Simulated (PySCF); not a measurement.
**C7H5FO (SMILES O=C[C]1C=CC(=[F+])C=C1) (charge +1, doublet): density, localisation and related maps**

The calculation's input:

```
{"job": {"kind": "sp", "xc": "wB97X", "basis": "ma-def2-TZVP", "d3": "d3bj", "grid": 2}, "charge": 1, "multiplicity": 2}
O      2.884819     0.119902    -1.191173
C      2.221404    -0.625480    -0.511054
C      0.835321    -0.244648    -0.168495
C      0.439756     1.120396    -0.339223
C     -0.837331     1.503449    -0.023076
C     -1.736273     0.507850     0.420015
F     -2.937478     0.850067     0.733155
C     -1.377544    -0.864280     0.552760
C     -0.095406    -1.236484     0.234389
H      2.593249    -1.628196    -0.206628
H      1.182062     1.842743    -0.687576
H     -1.179259     2.538417    -0.093114
H     -2.125964    -1.572839     0.915779
H      0.217135    -2.280032     0.323629
```

Launched as:

```sh
OMP_NUM_THREADS=1 python redox_run.py task.json out
```

Geometry: PBE0-D3(BJ)/def2-SVP.

Theory: DFT single point, gas phase, functional wB97X (PySCF).

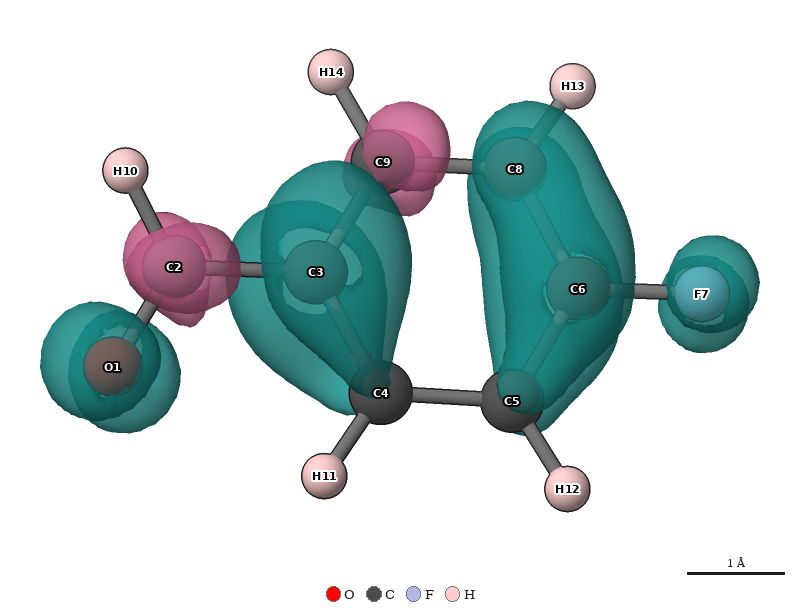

Figure 1. Isosurfaces of the spin density (α minus β) at +0.02 (teal) and −0.02 e/Å³ (pink), seen at a tilt.

> Which atoms carry the spin?

The unpaired spin (1 electron) lies mostly on C3 (about 0.3), C6 (about 0.2), O1 (about 0.2), C8 (about 0.1) and F7 (about 0.1), in electrons by Hirshfeld's partition.

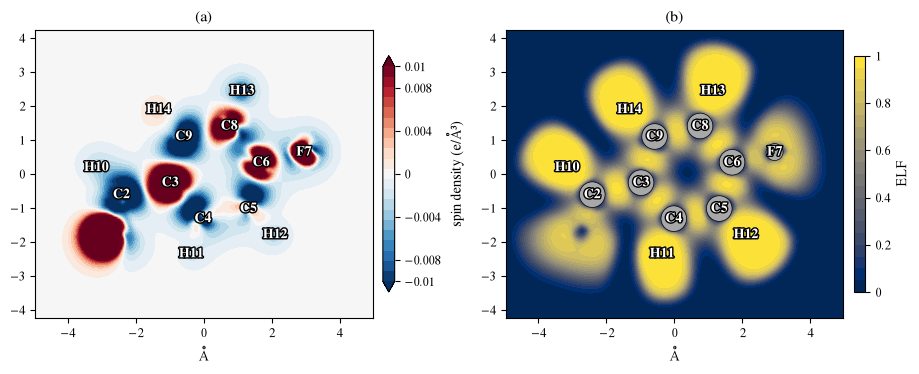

Figure 2. (a) spin density (α minus β); (b) ELF on the plane of atoms C2, C3 and C4. Grey discs cover the atomic cores in the ELF map.

> Describe what can be read from this map.

The plane passes through C, F and H nuclei. C–F (1.29 Å): the ELF peaks at about 0.85 between the atoms; a polar covalent bond. C–C (1.37 Å): the ELF peaks at about 0.95 between the atoms, as expected for a covalent bond. C–H (1.09 Å): the ELF climbs to about 1 towards the hydrogen, as it does in any bond to H (a covalent bond by its length). C–C (1.41 Å): the ELF peaks at about 0.95 between the atoms: a covalent bond. C–C (1.48 Å): the ELF peaks at about 0.95 between the atoms; localised, covalent bonding. The ELF also peaks beside O1 and F7, away from the bonds: non-bonding electrons, paired or unpaired.

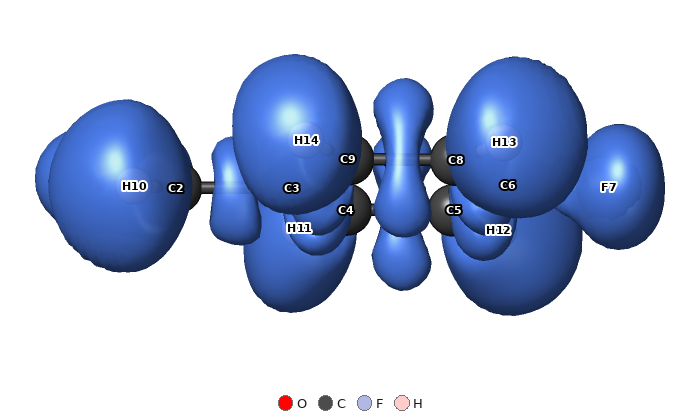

Figure 3. Isosurface of the ELF at 0.75 (blue), seen from one side. Only the valence region is drawn (cores and ρ < 0.01 e/Å³ removed).

> What do the ELF domains correspond to?

The ELF exceeds this value in seven regions between bonded C–C atoms (shared pairs), five regions around hydrogen nuclei, one region on F in which the atom's valence shell and bonds are merged and one region on O in which the atom's valence shell and bonds are merged. Along the contacts the grid gives the following. C–O (1.21 Å): the ELF peaks at about 0.85 between the atoms (a multiple bond).

The PySCF run behind this (14 atoms in its input) needed 83 s (wall time) on one thread of Intel Xeon Platinum 8488C, with a peak memory of 1.8 GiB. The host was shared with other jobs, which can slow a run.
